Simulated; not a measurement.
## WF2: single-point calculation

WF2 (6 atoms in the cell), computed with DFT r2SCAN+U, scalar-relativistic, plane waves, PAW, Ueff = 6.2 eV on W d, spin-polarised.

The structure was built on a prototype by a generator; it need not be a known phase. It belongs to a series of runs on one base structure; here: large parallel starting moments. Figures and captions count atoms from 1; the log counts them from 0 in places.

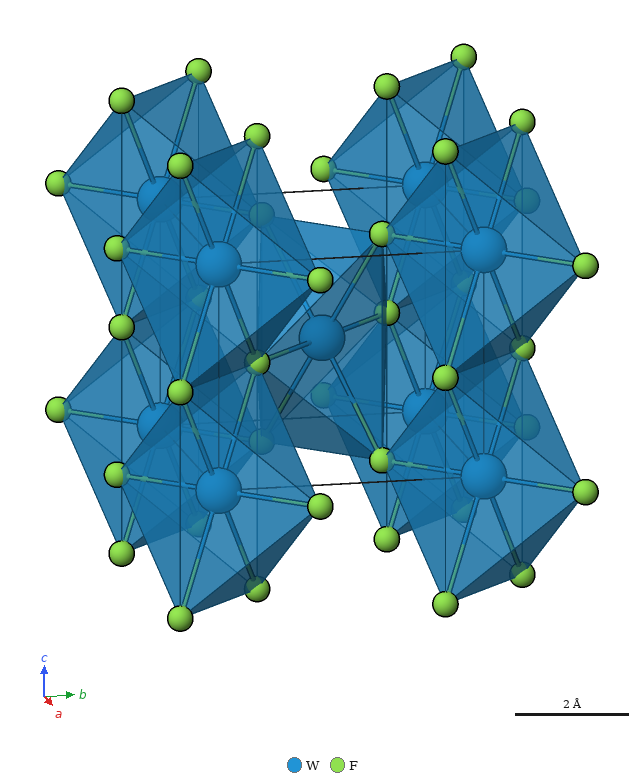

Figure 1. The structure (polyhedral view of the cell of the calculation, seen slightly off an axis; polyhedra are completed across the faces of the cell). An atom can appear more than once, as a periodic image.

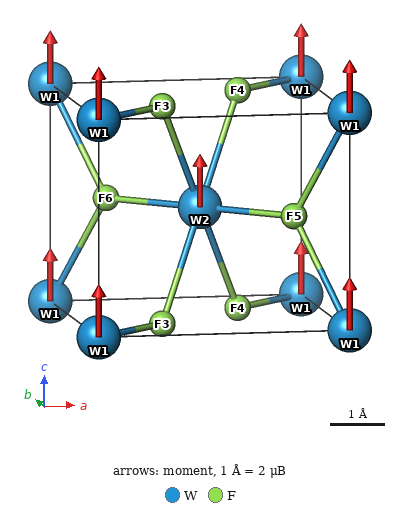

Figure 2. Magnetic moments of the sites as red arrows (ball-and-stick view of the cell of the calculation, seen slightly off an axis; atoms are numbered from 1 in the order of the input); small moments hardly show. The run is collinear, so the axis drawn is arbitrary. Site moments: W1, W2 (2.04 μB). They are counted near the atoms and needn't add up to the moment of the cell.

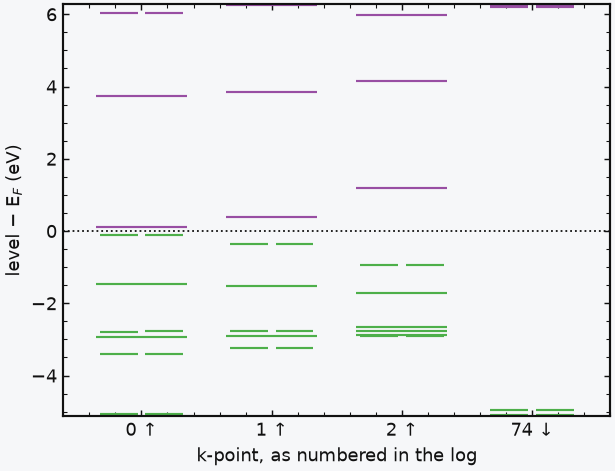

Figure 3. Kohn–Sham levels near the Fermi level (dotted) at the few k-points that the log prints; levels within 0.02 eV of each other stand side by side. Among these points the highest filled and lowest empty levels are 0.22 eV apart, which is the gap on the mesh.

These pictures come from the run below.

The input:
```yaml
crystal:
  lattice:
    - [4.8088704084, 0.0, 0.0]
    - [0.0, 4.8088704084, 0.0]
    - [0.0, 0.0, 4.1345516846]
  atoms:
    - { symbol: W, position: [0.0, 0.0, 0.0], spin: 2.5 }
    - { symbol: W, position: [0.5, 0.5, 0.5], spin: 2.5 }
    - { symbol: F, position: [0.3140090322, 0.3140090322, 0.0] }
    - { symbol: F, position: [0.6859909678, 0.6859909678, 0.0] }
    - { symbol: F, position: [0.8140090322, 0.1859909678, 0.5] }
    - { symbol: F, position: [0.1859909678, 0.8140090322, 0.5] }
basis:
  ecutwfc: 500
kpoints:
  mp_grid: { grid: [8, 8, 8] }
hamiltonian:
  xc: r2scan
  hubbard: { sites: [{ species: W, l: d, u_eff: 6.2 }] }
scf:
  occupations: { method: gaussian, width: 0.01 }
output:
  forces: true
  stress: true
  eigenvalues: true
  populations: true
magnetization:
  spin_polarized: true
```

Launched with:
```bash
dft run input.yaml --threads 1 --pin off --max-ram 2560MiB --backend cpu --events-out ev --progress --plain --runs-dir out
```

Output:
```
W: projections on atomic orbitals take those of the free atom [Kr 4d10 4f14] 5s2 5p6 5d4 6s2, of charge +0.00 (hamiltonian.pseudopotentials.projection_atoms); the dataset's partial waves leave at most 6.5e-5 of an orbital's norm unspanned inside its sphere
F: projections on atomic orbitals take those of the free atom [He] 2s2 2p5, of charge +0.00 (hamiltonian.pseudopotentials.projection_atoms); the dataset's partial waves leave at most 1.6e-8 of an orbital's norm unspanned inside its sphere
Engine: dft, x86_64-unknown-linux-gnu
Pseudopotentials: kind: paw
Pseudopotential: W, paw, valence charge 14, recommended cutoff 500 eV (meta_gga), W.paw
Pseudopotential: F, paw, valence charge 7, recommended cutoff 500 eV (meta_gga), F.paw
Functional definition: r2SCAN
  parameter k0 = 0.174
  parameter k1 = 0.065
  parameter a1 = 4.9479
  exchange = r2scan_x(k0 = k0, k1 = k1, a1 = a1)
  correlation = r2scan_c
Crystal: 6 atoms, lattice volume = 95.612 Å³
Basis set: ecut = 500 eV, 2439 PW (Γ), exchange–correlation on 144×144×128 points (64 copies of the dense FFT grid, shifted against one another)
Bands: 37, of which v1, the nominal top of the filled ones, is band 28 counted from 1 (27 counted from 0)
Symmetry: 16 space group operations
Space group: P42/mnm (ITA 136), of the structure as read, at distance tolerance 4.6e-5 Å
Magnetic group: BNS 136.495 (UNI 1155), of the structure as read, at distance tolerance 4.6e-5 Å
k-points: 75 of 512
Non-local potential: W, projectors of the file, l = 0: 3, l = 1: 2, l = 2: 2, l = 3: 1
Non-local potential: F, projectors of the file, l = 0: 2, l = 1: 2, l = 2: 1
PAW form: soft (Blöchl's): semilocal exchange-correlation on the pseudo side does not see the compensation charge
PAW frozen core: W, regenerated for the run's functional (the file was generated under x = pbe(κ = 0.804, μ = 0.2195149727645171), c = pbe(β = 0.06672455060314922))
PAW frozen core: F, regenerated for the run's functional (the file was generated under x = pbe(κ = 0.804, μ = 0.2195149727645171), c = pbe(β = 0.06672455060314922))
PAW one-centre angular grid: W, 590 points (default); XC on 160 Gauss nodes
PAW one-centre angular grid: F, 302 points (default); XC on 160 Gauss nodes
Initial density: superposition of atomic densities (chi_scale 0.1, normalization cell, long waves kept (reshape's long-wave potential 0.00 eV rms))
Starting moments: Σ|m| = 5 μB on 2 of 6 sites
Initial wavefunctions: pseudopotential atomic-orbital guess
Functional: x = r2scan, c = r2scan; τ floored in thin density (d = 2e-4 eV/Å³)
SCF iter   1: F=—  HF=-24018.821339 eV  |F-HF|=—  |Δ(HF+E_count)|=         —  Δρ=7.89e-2 (↑7.89e-2 ↓5.88e-2)  dr2=1.12e1  dr2_τ=4.79e-1  dr2_m=1.74e0  M=7.979 μB ∫|m|=8.234 μB  β_m=1.00  ethr=3.10e-3  ⟨swp⟩=6.2  Hψ=22598  notcnv=0
preconditioner: auto → Kerker (q_TF=auto, 2.496 Å⁻¹)  [metal: Δε(μ)=0.008 eV  Ē_g=8.140 eV  σ=0.010 eV  W_gap=0.40  n_scr=26 (ndim 8)  ℏωp=21.5 eV  f_vac=0.011  D(μ)=4.96/eV (n_scr^D=48)]
spin=Collinear: Kerker preconditioning applied to the charge; magnetization (m = ρ↑ − ρ↓) channel mixes plain (no charge-response kernel on spin).
SCF iter   2: F=—  HF=-24021.599076 eV  |F-HF|=—  |Δ(HF+E_count)|=    2.78e0  Δρ=3.61e-2 (↑3.61e-2 ↓2.65e-2)  dr2=3.80e0  dr2_τ=5.88e-2  dr2_m=1.23e-1  M=8.000 μB ∫|m|=8.244 μB  β_m=1.00  ethr=3.10e-3  ⟨swp⟩=2.7  Hψ=12822  notcnv=0  defer=207  κ⁻¹=1.0e0(r=1)
SCF iter   3: F=—  HF=-24022.281560 eV  |F-HF|=—  |Δ(HF+E_count)|=   6.82e-1  Δρ=2.00e-2 (↑2.00e-2 ↓1.39e-2)  dr2=1.13e0  dr2_τ=1.69e-2  dr2_m=2.86e-2  M=8.000 μB ∫|m|=8.145 μB  β_m=1.00  ethr=3.10e-3  ⟨swp⟩=2.6  Hψ=10102  notcnv=0  defer=204  κ⁻¹=3.7e-2(r=2)
SCF iter   4: F=—  HF=-24022.786968 eV  |F-HF|=—  |Δ(HF+E_count)|=   5.05e-1  Δρ=8.77e-3 (↑8.77e-3 ↓4.14e-3)  dr2=8.83e-2  dr2_τ=1.40e-2  dr2_m=1.31e-2  M=8.000 μB ∫|m|=8.094 μB  β_m=0.30  ethr=2.01e-3  ⟨swp⟩=3.4  Hψ=11901  notcnv=0  defer=197  κ⁻¹=1.2e-3(r=3)
SCF iter   5: F=—  HF=-24023.224831 eV  |F-HF|=—  |Δ(HF+E_count)|=   4.38e-1  Δρ=5.65e-3 (↑5.65e-3 ↓3.07e-3)  dr2=3.24e-2  dr2_τ=9.24e-4  dr2_m=7.60e-3  M=8.000 μB ∫|m|=8.080 μB  β_m=0.30  ethr=1.58e-4  ⟨swp⟩=3.2  Hψ=10031  notcnv=0  defer=193  κ⁻¹=5.5e-4(r=4)
SCF iter   6: F=—  HF=-24023.463714 eV  |F-HF|=—  |Δ(HF+E_count)|=   2.39e-1  Δρ=3.65e-3 (↑2.25e-3 ↓3.65e-3)  dr2=8.70e-3  dr2_τ=5.80e-4  dr2_m=4.09e-3  M=8.000 μB ∫|m|=8.072 μB  β_m=0.30  ethr=5.79e-5  ⟨swp⟩=2.9  Hψ=11587  notcnv=0  defer=193  κ⁻¹=6.0e-5(r=5)
SCF iter   7: F=—  HF=-24023.578474 eV  |F-HF|=—  |Δ(HF+E_count)|=   1.15e-1  Δρ=2.41e-3 (↑2.41e-3 ↓1.68e-3)  dr2=2.33e-3  dr2_τ=2.89e-4  dr2_m=2.91e-3  M=8.000 μB ∫|m|=8.063 μB  β_m=1.20  ethr=1.55e-5  ⟨swp⟩=3.0  Hψ=10423  notcnv=0  defer=197
Mixer restart at iter 7: flushing history
spin-set hold released at iteration 7 (site moments contracting): the magnetisation degrees of freedom join the quasi-Newton model from the next iteration; the mixer history was flushed
SCF iter   8: F=—  HF=-24023.642355 eV  |F-HF|=—  |Δ(HF+E_count)|=   6.39e-2  Δρ=8.73e-4 (↑8.73e-4 ↓7.65e-4)  dr2=1.98e-3  dr2_τ=4.51e-5  dr2_m=2.74e-5  M=8.000 μB ∫|m|=8.055 μB  β_m=1.20  ethr=4.15e-6  ⟨swp⟩=3.4  Hψ=11710  notcnv=0  defer=197  κ⁻¹=1.0e0(r=1)
SCF iter   9: F=—  HF=-24023.704061 eV  |F-HF|=—  |Δ(HF+E_count)|=   6.17e-2  Δρ=6.43e-4 (↑6.17e-4 ↓6.43e-4)  dr2=4.85e-4  dr2_τ=7.51e-5  dr2_m=2.07e-4  M=8.000 μB ∫|m|=8.044 μB  β_m=1.20  ethr=3.54e-6  ⟨swp⟩=3.8  Hψ=11674  notcnv=0  defer=200  κ⁻¹=6.4e-2(r=2)
SCF iter  10: F=—  HF=-24023.707057 eV  |F-HF|=—  |Δ(HF+E_count)|=   3.00e-3  Δρ=3.64e-4 (↑3.64e-4 ↓3.39e-4)  dr2=2.84e-4  dr2_τ=5.90e-6  dr2_m=4.22e-6  M=8.000 μB ∫|m|=8.042 μB  β_m=1.20  ethr=8.66e-7  ⟨swp⟩=2.9  Hψ=10611  notcnv=0  defer=201  κ⁻¹=8.7e-3(r=3)
SCF iter  11: F=—  HF=-24023.707261 eV  |F-HF|=—  |Δ(HF+E_count)|=   2.04e-4  Δρ=2.44e-4 (↑2.44e-4 ↓2.42e-4)  dr2=1.60e-4  dr2_τ=2.47e-6  dr2_m=1.51e-6  M=8.000 μB ∫|m|=8.041 μB  β_m=1.20  ethr=5.07e-7  ⟨swp⟩=1.3  Hψ=5738  notcnv=0  defer=201  κ⁻¹=8.6e-4(r=4)
SCF iter  12: F=—  HF=-24023.707459 eV  |F-HF|=—  |Δ(HF+E_count)|=   1.97e-4  Δρ=9.77e-5 (↑9.77e-5 ↓8.68e-5)  dr2=2.70e-5  dr2_τ=3.27e-7  dr2_m=2.81e-7  M=8.000 μB ∫|m|=8.040 μB  β_m=1.20  ethr=2.86e-7  ⟨swp⟩=2.1  Hψ=8576  notcnv=0  defer=201  κ⁻¹=1.5e-4(r=5)
SCF iter  13: F=—  HF=-24023.707487 eV  |F-HF|=—  |Δ(HF+E_count)|=   2.83e-5  Δρ=7.62e-5 (↑7.62e-5 ↓6.37e-5)  dr2=1.16e-5  dr2_τ=1.87e-7  dr2_m=7.11e-8  M=8.000 μB ∫|m|=8.040 μB  β_m=1.20  ethr=4.81e-8  ⟨swp⟩=2.5  Hψ=8104  notcnv=0  defer=201  κ⁻¹=6.3e-5(r=6)
SCF iter  14: F=—  HF=-24023.707514 eV  |F-HF|=—  |Δ(HF+E_count)|=   2.73e-5  Δρ=4.94e-5 (↑4.94e-5 ↓3.86e-5)  dr2=4.95e-6  dr2_τ=5.61e-8  dr2_m=5.14e-8  M=8.000 μB ∫|m|=8.040 μB  β_m=1.20  ethr=2.07e-8  ⟨swp⟩=2.8  Hψ=9468  notcnv=0  defer=201  κ⁻¹=8.6e-6(r=7)
SCF iter  15: F=—  HF=-24023.707527 eV  |F-HF|=—  |Δ(HF+E_count)|=   1.33e-5  Δρ=2.37e-5 (↑2.37e-5 ↓2.01e-5)  dr2=1.56e-6  dr2_τ=2.55e-8  dr2_m=3.77e-8  M=8.000 μB ∫|m|=8.041 μB  β_m=1.20  ethr=8.84e-9  ⟨swp⟩=2.4  Hψ=9404  notcnv=0  defer=201  κ⁻¹=3.3e-6(r=8)
SCF iter  16: F=—  HF=-24023.707529 eV  |F-HF|=—  |Δ(HF+E_count)|=   1.60e-6  Δρ=1.69e-5 (↑1.69e-5 ↓1.56e-5)  dr2=9.83e-7  dr2_τ=1.60e-8  dr2_m=3.43e-9  M=8.000 μB ∫|m|=8.041 μB  β_m=1.20  ethr=2.78e-9  ⟨swp⟩=2.3  Hψ=8281  notcnv=0  defer=201  κ⁻¹=2.4e-6(r=8)
SCF iter  17: F=—  HF=-24023.707530 eV  |F-HF|=—  |Δ(HF+E_count)|=   8.57e-7  Δρ=7.41e-6 (↑7.29e-6 ↓7.41e-6)  dr2=1.98e-7  dr2_τ=3.23e-9  dr2_m=1.30e-8  M=8.000 μB ∫|m|=8.041 μB  β_m=1.20  ethr=1.75e-9  ⟨swp⟩=2.3  Hψ=8837  notcnv=0  defer=201  κ⁻¹=1.4e-5(r=8)
SCF iter  18: F=-24023.707530 eV  HF=-24023.707530 eV  |F-HF|=4.76e-9  |Δ(HF+E_count)|=   9.54e-8  Δρ=4.02e-6 (↑3.97e-6 ↓4.02e-6)  dr2=6.09e-8  dr2_τ=1.09e-9  dr2_m=6.26e-10  M=8.000 μB ∫|m|=8.041 μB  ethr=1.79e-10  ⟨swp⟩=10.3  Hψ=22437  notcnv=0
SCF 1 converged in 18 iterations: F = -24023.707530 eV  dr2 = 6.09e-8
  greatest PAW one-centre occupation: 0.999 electrons in one spin orbital (limit 2), on the W atom at site 1 (counted from 0), in its partial waves of l = 0
Symmetry: 4 space group operations
k-points: 170 of 512
Initial density: read from a saved state, or passed on in memory by an earlier SCF of this step, an earlier step, the calling program or the single point that the run made first
Starting moments: Σ|m| = 5 μB on 2 of 6 sites; this step starts from the density that it was given
Initial wavefunctions: those read from a saved state, or passed on in memory by an earlier step or the calling program
iter 1 solved again at ethr=1.09e-10 eV; its pass at ethr=1.79e-6 eV (dr2=6.09e-8 eV) is discarded
SCF iter   1: F=-24023.707530 eV  HF=-24023.707530 eV  |F-HF|=4.72e-9  |Δ(HF+E_count)|=         —  Δρ=4.02e-6 (↑3.97e-6 ↓4.02e-6)  dr2=6.09e-8  dr2_τ=1.09e-9  dr2_m=6.27e-10  M=8.000 μB ∫|m|=8.041 μB  ethr=1.09e-10  ⟨swp⟩=1.0  Hψ=56284  notcnv=0
preconditioner: auto → Resta (q_TF=auto, 2.496 Å⁻¹)  ε∞=4.6  [insulator: Δε(μ)=0.219 eV  Ē_g=11.351 eV  σ=0.010 eV  W_gap=1.00  n_scr=26 (ndim 8)  ℏωp=21.5 eV  f_vac=0.075  D(μ)=0.00/eV (n_scr^D=0)  ε∞_Penn≈4.6]
spin=Collinear: Resta preconditioning applied to the charge; magnetization (m = ρ↑ − ρ↓) channel mixes plain (no charge-response kernel on spin).
SCF iter   2: F=-24023.707530 eV  HF=-24023.707530 eV  |F-HF|=3.06e-9  |Δ(HF+E_count)|=   1.00e-8  Δρ=1.50e-6 (↑1.50e-6 ↓8.11e-7)  dr2=4.78e-9  dr2_τ=1.64e-10  dr2_m=4.29e-10  M=8.000 μB ∫|m|=8.041 μB  ethr=1.09e-10  ⟨swp⟩=1.0  Hψ=44916  notcnv=0
SCF 2 converged in 2 iterations: F = -24023.707530 eV  dr2 = 4.78e-9
WARN: an SCF from antiferromagnetic starting moments (-3.30, 3.30, 0.00, 0.00, 0.00, 0.00 Bohr magnetons, atom by atom) was not made, by what the run has read of turns of its moments that order reads lower: the deck asks for what bars it, or types moments that do (magnetization.spin_polarized, in the input reference, names some of the keys), or the run goes by scf.lower_state_search: light, the default, which as a rule tries one only behind a close that has lost an order of both signs, or on which an open d or half-filled 4f shell of a PAW file has lost a moment that was set nearer to Hund's than to what is left; or, under a Hubbard U, one that names an f shell that the input leaves bare beside given moments, or a larger moment for a shell of low spin that is given one. standard, with a start from the atoms, tries one behind each close (in a relaxation, ahead of its steps or at their end). To set out from that order, type those moments (crystal.atoms[].spin; where shells were raised to Hund's moment, beside crystal.symmetry.detect: false) under scf.lower_state_search: light. The bands of the close that named these starting moments, or of the one ahead of a search that led to it (under cold or Methfessel-Paxton smearing those of the Gaussian ahead of it) read a cost of -16.79 meV for the turn to them, carried on from a small turn (-16.79 by the pairs of d shells alone)
this state was not tested for a lower state beside it, because the mixer in use, unlike msr1, does not test its closes by its own steps (another_mixer; see scf.mixing.algorithm and scf.lower_state_search)
SCF converged after 18 iterations
Magnetization: 8.0000 μB (32.0000 up, 24.0000 down)
Absolute magnetization: 8.0482 μB (∫|ρ↑−ρ↓|, with the PAW one-centre terms)
Spin contamination: 0.0211 ħ² per cell (⟨S²⟩ above its minimum at these occupations)
Per-site moments (μB) at R_I (Å): [(2.0383100358865676, 0.8808950402200904), (2.038310035886567, 0.8808950402200905), (0.046865814229223535, 0.8808950402200904), (0.04686581422922361, 0.8808950402200905), (0.04686581422922396, 0.8808950402200905), (0.046865814229223535, 0.8808950402200905)]
Free energy (F): -24023.707530 eV
Harris-Foulkes:  -24023.707530 eV  (|F-HF|=4.76e-9)
Internal energy: -24023.707530 eV  (E = F + TS)
E sigma→0 (E₀):  -24023.707530 eV
Fermi energy:    7.990197 eV
--- Per-component energies (eV) ---
  E_band       = -684.862988
  E_kinetic    = 1739.098117
  E_local      = -4584.391841  (includes V_loc(G=0)·N_el)
  E_nonlocal   = 305.356108
  E_hartree    = 1672.244684
  E_xc         = -809.828856
  E_vxc        = -979.829769  (∫ρ·V_xc dr)
  E_hubbard    = 2.663066  (on-site DFT+U / exact-exchange correction)
  E_vhub       = -21.600259  (the Hubbard potential's part of the band-sum identity)
  E_paw        = -18003.818461  (= ΣΔE_a)
  E_vpaw       = -550.703644  (= ΣTr[D̂ρ^β])
  E_aug_tail   = 0.004157  (compensation charges beyond the density's cutoff)
  E_vtau       = 62.708885  (kinetic-family band-sum trace: ∫τ·v_τ [+ j·A + Jᵃ·Aᵃ] dr)
  E_ewald      = -4343.733040
  E_core_change = -1.301464  (= ΣΔE_core)
  E_smearing   = -0.000000  (= −TS)
  E_closure    = 0.000000  (closes the sum)
  Σ components = -24023.707530   (vs F -24023.707530, Δ=0.00e0)
--- Forces (eV/Å), atoms counted from 1 ---
  atom   1  W      0.00000000    -0.00000000     0.00000000
  atom   2  W      0.00000000     0.00000000     0.00000000
  atom   3  F      0.00009822     0.00009822     0.00000000
  atom   4  F     -0.00009822    -0.00009822     0.00000000
  atom   5  F      0.00009822    -0.00009822     0.00000000
  atom   6  F     -0.00009822     0.00009822     0.00000000
  max |Σ_I F_I| component: 1.39e-17 eV/Å
--- Stress (GPa, compression-positive) ---
        0.000887       0.000000       0.000000
        0.000000       0.000887       0.000000
        0.000000       0.000000       0.002259
  P = ⅓ Tr σ = 0.0013 GPa (0.013 kbar)
--- Band table (eV; the first three rows and the last of 150) ---
  k-point 0 ↑: bands = ["-67.8217", "-67.8204", "-31.9171", "-31.9171", "-31.8928", "-31.8767", "-31.7242", "-31.7242", "-17.7910", "-17.3557", "-17.1689", "-17.1689", "-0.5886", "0.2065", "0.3395", "0.3395", "0.6661", "1.4931", "2.3389", "2.3389", "2.4454", "2.6012", "2.9224", "2.9224", "4.5813", "4.5813", "5.0451", "5.1944", "5.2100", "6.5212", "7.8807", "7.8807", "8.0994", "11.7193", "14.0313", "14.0313", "14.3419"]
  k-point 1 ↑: bands = ["-67.8217", "-67.8205", "-31.9170", "-31.9170", "-31.8949", "-31.8801", "-31.7241", "-31.7241", "-17.7652", "-17.3601", "-17.1927", "-17.1927", "-0.4963", "0.2866", "0.4324", "0.4324", "0.6922", "1.3980", "2.2196", "2.3524", "2.3524", "2.5026", "2.7897", "2.7897", "4.7431", "4.7431", "5.0938", "5.2254", "5.2270", "6.4597", "7.6324", "7.6324", "8.3814", "11.8314", "14.2347", "14.3123", "14.3123"]
  k-point 2 ↑: bands = ["-67.8215", "-67.8207", "-31.9167", "-31.9167", "-31.8997", "-31.8887", "-31.7238", "-31.7238", "-17.6947", "-17.3791", "-17.2484", "-17.2484", "-0.2394", "0.5197", "0.6457", "0.6457", "0.7368", "1.1997", "1.7487", "2.2206", "2.3942", "2.3942", "2.5681", "2.5681", "5.0737", "5.0737", "5.1053", "5.2202", "5.3295", "6.2880", "7.0389", "7.0389", "9.1818", "12.1298", "13.9668", "14.3104", "15.0060"]
  k-point 74 ↓: bands = ["-66.0942", "-66.0942", "-29.8263", "-29.8263", "-29.3822", "-29.3822", "-28.7970", "-28.7970", "-17.3676", "-17.3676", "-17.0567", "-17.0567", "0.5007", "0.5007", "1.6503", "1.6503", "1.8464", "1.8464", "2.6442", "2.6442", "2.9039", "2.9039", "3.0316", "3.0316", "14.1786", "14.1786", "14.2209", "14.2209", "14.3434", "14.3434", "14.6117", "14.6117", "14.7473", "14.7473", "15.8836", "15.8836", "16.5548"]
Occupation matrices written to [file]
--- Löwdin populations: 6 sites ---
  site symbol       q [e]    m [muB]
     0      W     12.7166     3.9150
     1      W     12.7166     3.9150
     2      F      7.5961     0.0309
     3      F      7.5961     0.0309
     4      F      7.5961     0.0309
     5      F      7.5961     0.0309
  spilling = 0.003253 (of n_electrons = 56.000000)
```

File populations.tsv:
```
# site	symbol	l	j	q_up	q_dn
# orbitals = lowdin
# n_electrons = 56.000000
# spilling = 0.003253
# projection_atom_W: [Kr 4d10 4f14] 5s2 5p6 5d4 6s2
# projection_atom_F: [He] 2s2 2p5
0	W	0_5S	-	0.998732	0.998237
0	W	0_6S	-	0.241835	0.138157
0	W	1_5P	-	2.998450	2.998049
0	W	2_5D	-	4.076811	0.266357
1	W	0_5S	-	0.998732	0.998237
1	W	0_6S	-	0.241835	0.138157
1	W	1_5P	-	2.998450	2.998049
1	W	2_5D	-	4.076811	0.266357
2	F	0_2S	-	0.962082	0.952858
2	F	1_2P	-	2.851432	2.829768
3	F	0_2S	-	0.962082	0.952858
3	F	1_2P	-	2.851432	2.829768
4	F	0_2S	-	0.962082	0.952858
4	F	1_2P	-	2.851432	2.829768
5	F	0_2S	-	0.962082	0.952858
5	F	1_2P	-	2.851432	2.829768
```

Summary:

| quantity | value |
| --- | --- |
| outcome | converged |
| space group (tolerance 0.01 Å) | P4₂/mnm (136) |
| electrons treated | 56 |
| free energy | −24023.7075 eV |
| Fermi energy | 7.990 eV |
| gap on the k-point mesh | 0.22 eV |
| net moment of the cell | 8.00 μB |
| integrated absolute moment | 8.05 μB |
| pressure | 0.00 GPa |
| largest force (length of the vector) | under 0.001 eV/Å |
| hardware | 1 thread of Intel Xeon @ 2.50GHz (Skylake/Cascade Lake), 189 GiB of memory available, shared host |
| wall time | 7.1 min |
| peak memory | 1.5 GiB |

The electronic state found may not be the lowest one. Notes on the run: the search outside the symmetry group is no proof of a minimum; another magnetic order may lie lower; the state was not tested for a lower one. Spin–orbit coupling is left out, which matters for W.
